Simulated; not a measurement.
Start from this file.

```cif
data_structure
_symmetry_space_group_name_H-M 'P 1'
_symmetry_Int_Tables_number 1
_cell_length_a 5.4731
_cell_length_b 5.4347
_cell_length_c 5.6694
_cell_angle_alpha 83.656
_cell_angle_beta 77.068
_cell_angle_gamma 101.110
_cell_volume 159.18
loop_
_atom_site_label
_atom_site_type_symbol
_atom_site_fract_x
_atom_site_fract_y
_atom_site_fract_z
_atom_site_occupancy
Zn1 Zn 0.11087 0.15391 0.45704 1
Zn2 Zn 0.30418 0.67209 0.25107 1
Pb1 Pb 0.97441 0.52911 0.72852 1
Pb2 Pb 0.63256 0.37951 0.40429 1
Hf1 Hf 0.00000 0.00000 0.00000 1
Hf2 Hf 0.53716 0.82963 0.70799 1
```

### What would you see if this were drawn?

The material is HfZnPb. No point symmetry survives, so the space group is P1. The atoms show no order inside the cell. One cell contains 2 Hf, 2 Zn, 2 Pb, 6 atoms in all.

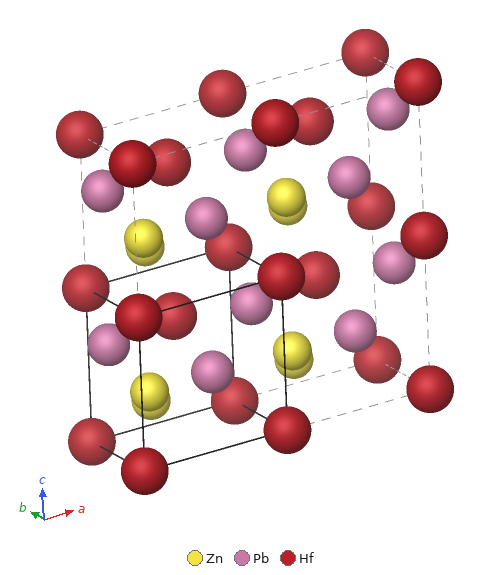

Crystal structure, spheres-only style, seen slightly off an axis. The structure is repeated 2×1×2 times; solid lines mark one simulation cell.

Origin: a made-up disordered cell; unrelaxed. An electronic-structure calculation with the program was run on it.

At this level of theory the cell isn't at rest (force components up to 1.6 eV/Å), so its distances can differ from those at equilibrium, the more so the softer the solid.

Cost: the run behind this (6 atoms in its input) needed 2.1 min on 2 threads of Arm Neoverse N1. Command: `dft run input.yaml --threads 2 --pin off --max-ram 2560MiB --backend cpu --events-out ev --progress --plain --runs-dir out`. The host was shared, so the time is rough. The program was a development build.
